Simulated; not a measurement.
**CO (carbon monoxide) at 6 levels**

Aim: a comparison of 6 runs (HF/STO-3G, r2SCAN0/STO-3G, wB97X/STO-3G, RPA@PBE/STO-3G, CCSDT(Q)/STO-3G, CCSD/STO-3G) of CO (carbon monoxide). 

The calculation is run with an electronic-structure code.

### Step 1. The system as given

The species is CO (2 atoms), meant as a singlet with charge 0. As SMILES, `[C-]#[O+]`. The O2–C1 distance was set to 1.685 Å, away from the relaxed value.

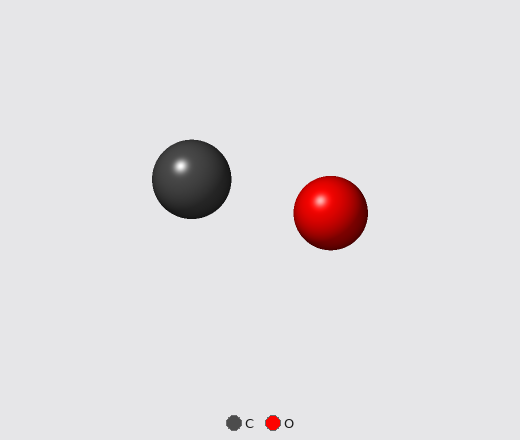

Viewed from a chosen angle; carbon dark grey, oxygen red.

### Step 2. A single-point energy at HF/STO-3G (run 1)

The input, job.yaml:

```yaml
crystal:
  periodic: [false, false, false]
  atoms:
    - symbol: C
      position_ang: [0.959804, -0.310201, 0.494402]
    - symbol: O
      position_ang: [-0.479900, 0.155100, -0.247200]
basis:
  gaussian: {orbitals: STO-3G}
accuracy: high
hamiltonian: {xc: hf}
```

The run is started by

```sh
$ dft run job.yaml --threads 1 --pin off --max-ram 2610MiB --events-out events.jsonl --progress --plain --runs-dir runs
```

The program printed:

```text
Warning: RAYON_NUM_THREADS=1 ignored (pool sized by the plan → 1); use --threads N
Functional definition: HF
  name "HF"
  exchange = exact_x
  correlation = 0
149 factors; integrals over basis functions are off by at most 5.0e-8 eV
mean field evaluation 1: about -3005.7389 eV, gradient 5.2e1 eV
mean field evaluation 2: about -3005.7680 eV, gradient 5.2e1 eV
mean field evaluation 4: about -3017.4978 eV, gradient 1.4e1 eV
mean field evaluation 8: about -3018.1549 eV, gradient 5.6e0 eV
mean field evaluation 16: about -3018.2917 eV, gradient 1.6e-4 eV
mean field evaluation 32: about -3016.3137 eV, gradient 7.5e0 eV
mean field -3018.29171058 eV, -110.9201744923 hartree, gradient 1.3e-8 eV, S^2 0.000000; 0 other end points of the search recorded, 0 dependent functions left out
reference -3018.29171058 eV, -110.9201744923 hartree; 7, 7 occupied and 3, 3 virtual orbitals, 149 factors
Total energy: -3018.29171058 eV, -110.9201744923 hartree
```

Wall time 0.06 s (1 thread of Intel Xeon Platinum 8375C at 2.90GHz (Ice Lake), shared host).

### Step 3. The energy at r2SCAN0/STO-3G (run 2)

The input, molecule.yaml:

```yaml
crystal:
  periodic: [false, false, false]
  atoms:
    - symbol: C
      position_ang: [0.959804, -0.310201, 0.494402]
    - symbol: O
      position_ang: [-0.479900, 0.155100, -0.247200]
basis:
  gaussian: {orbitals: STO-3G}
hamiltonian: {xc: {name: r2SCAN0}}
accuracy: high
```

The run is started by

```sh
$ dft run molecule.yaml --threads 1 --pin off --max-ram 2610MiB --events-out events.jsonl --progress --plain --runs-dir runs
```

The program printed:

```text
Warning: RAYON_NUM_THREADS=1 ignored (pool sized by the plan → 1); use --threads N
Functional definition: r2SCAN0
  name "r2SCAN0"
  parameter a = 0.25
  parameter k0 = 0.174
  parameter k1 = 0.065
  parameter a1 = 4.9479
  exchange = (1 - a)*r2scan_x(k0 = k0, k1 = k1, a1 = a1) + a*exact_x
  correlation = r2scan_c
149 factors; integrals over basis functions are off by at most 5.0e-8 eV
mean field evaluation 1: about -3025.8041 eV, gradient 4.7e1 eV
mean field evaluation 2: about -2883.9846 eV, gradient 1.4e2 eV
mean field evaluation 4: about -3018.4323 eV, gradient 5.8e1 eV
mean field evaluation 8: about -3033.7338 eV, gradient 4.0e-1 eV
mean field -3033.73468366 eV, -111.4876932852 hartree, gradient 7.3e-9 eV, S^2 0.000000; 0 other end points of the search recorded, 0 dependent functions left out
reference -3033.73468378 eV, -111.4876932897 hartree; 7, 7 occupied and 3, 3 virtual orbitals, 149 factors
Total energy: -3033.73468378 eV, -111.4876932897 hartree
```

It took 0.68 s on 1 thread of Intel Xeon Platinum 8375C at 2.90GHz (Ice Lake), shared host; peak memory 0.11 GiB.

Runs 3 to 4 aren't shown in full; the table further down has their settings and results.

### Step 4. The energy at CCSDT(Q)/STO-3G (run 5)

The input, input.yaml:

```yaml
crystal:
  periodic: [false, false, false]
  atoms:
    - {symbol: C, position_ang: [0.959804, -0.310201, 0.494402]}
    - {symbol: O, position_ang: [-0.479900, 0.155100, -0.247200]}
basis:
  gaussian:
    orbitals: STO-3G
correlation:
  method: ccsdt_q
  frozen_orbitals: {C: 1, O: 1}
accuracy: high
scf:
  omitted_lower_state_checks: [cluster_reference, increment]
```

The run is started by

```sh
$ dft run input.yaml --threads 1 --pin off --max-ram 2610MiB --events-out events.jsonl --progress --plain --runs-dir runs
```

The program printed, shortened:

```text
Warning: RAYON_NUM_THREADS=1 ignored (pool sized by the plan → 1); use --threads N
[... 2 set-up lines as earlier in the session ...]
[...]
149 factors; integrals over basis functions are off by at most 5.0e-8 eV
[...]
mean field -3018.29171058 eV, -110.9201744923 hartree, gradient 1.3e-8 eV, S^2 0.000000; 1 other end points of the search recorded, 0 dependent functions left out; unrestricted orbitals would lower it
2 core orbitals not correlated: weight in the atoms' cores, before any rotation towards them, 1.000 or more for the frozen orbitals, at most 0.000 for the correlated occupied ones
reference -3018.29171058 eV, -110.9201744923 hartree; 5, 5 occupied and 3, 3 virtual orbitals, 149 factors
second order -5.29911654 eV of doubles, -0.00000000 eV of singles
cycle   1  -3.26490527 eV  change     2.0e0 eV  update   5.3e-1
[...]
cycle  32  -7.41862025 eV  change  -7.3e-10 eV  update  4.1e-10
perturbative correction -0.57643157 eV, -0.0211834694 hartree
Total energy: -3026.28676240 eV, -111.2139872274 hartree
Checks for a lower state left out: cluster_reference, increment
```

Wall time 0.34 s (1 thread of Intel Xeon Platinum 8375C at 2.90GHz (Ice Lake), shared host).

### Step 5. A single-point energy at CCSD/STO-3G (run 6)

The input, in.yaml:

```yaml
crystal:
  periodic: [false, false, false]
  atoms:
    - {symbol: C, position_ang: [0.959804, -0.310201, 0.494402]}
    - {symbol: O, position_ang: [-0.479900, 0.155100, -0.247200]}
basis:
  gaussian: {orbitals: STO-3G}
scf: {omitted_lower_state_checks: [cluster_reference, increment]}
correlation: {method: ccsd, frozen_orbitals: {C: 1, O: 1}}
accuracy: high
```

The run is started by

```sh
$ dft run in.yaml --threads 1 --pin off --max-ram 2610MiB --events-out events.jsonl --progress --plain --runs-dir runs
```

The program printed, shortened:

```text
Warning: RAYON_NUM_THREADS=1 ignored (pool sized by the plan → 1); use --threads N
[... 2 set-up lines as earlier in the session ...]
[...]
149 factors; integrals over basis functions are off by at most 5.0e-8 eV
[...]
mean field -3018.29171058 eV, -110.9201744923 hartree, gradient 1.3e-8 eV, S^2 0.000000; 1 other end points of the search recorded, 0 dependent functions left out; unrestricted orbitals would lower it
2 core orbitals not correlated: weight in the atoms' cores, before any rotation towards them, 1.000 or more for the frozen orbitals, at most 0.000 for the correlated occupied ones
reference -3018.29171058 eV, -110.9201744923 hartree; 5, 5 occupied and 3, 3 virtual orbitals, 149 factors
second order -5.29911654 eV of doubles, -0.00000000 eV of singles
cycle   1  -3.26490549 eV  change     2.0e0 eV  update   4.9e-1
[...]
cycle  25  -6.01038051 eV  change   5.4e-10 eV  update  2.8e-10
Total energy: -3024.30209109 eV, -111.1410519019 hartree
Checks for a lower state left out: cluster_reference, increment
```

It took 0.14 s on 1 thread of Intel Xeon Platinum 8375C at 2.90GHz (Ice Lake), shared host.

### Step 6. Overview of the runs

```tsv
run	level	frozen core orbitals	energy (Eh)	wall time
1	HF/STO-3G	–	-110.920174	0.06 s
2	r2SCAN0/STO-3G	–	-111.487693	0.68 s
3	wB97X/STO-3G	–	-111.531137	1.2 s
4	RPA@PBE/STO-3G	2	-111.259408	0.44 s
5	CCSDT(Q)/STO-3G	2	-111.213987	0.34 s
6	CCSD/STO-3G	2	-111.141052	0.14 s
```

### Step 7. Summary of results

| quantity | value |
| --- | --- |
| run 6: total energy | -111.14105 Eh |
| run 6: correlation energy (2 core orbitals frozen) | -220.9 mEh |
| run 6: T1 diagnostic | 0.149 |

What this shows: Below the HF energy at the same shape and in the same basis (STO-3G): CCSDT(Q) -293.8 mEh; CCSD -220.9 mEh. Totals of different functionals can't be ranked against each other. In runs 5, 6 the T1 diagnostic is large, so a single reference may not serve. In runs 1, 2, 3, 4, 5, 6 the basis is minimal, so dipoles, gaps and forces are rough. All runs together took 2.9 s, the longest 1.2 s.
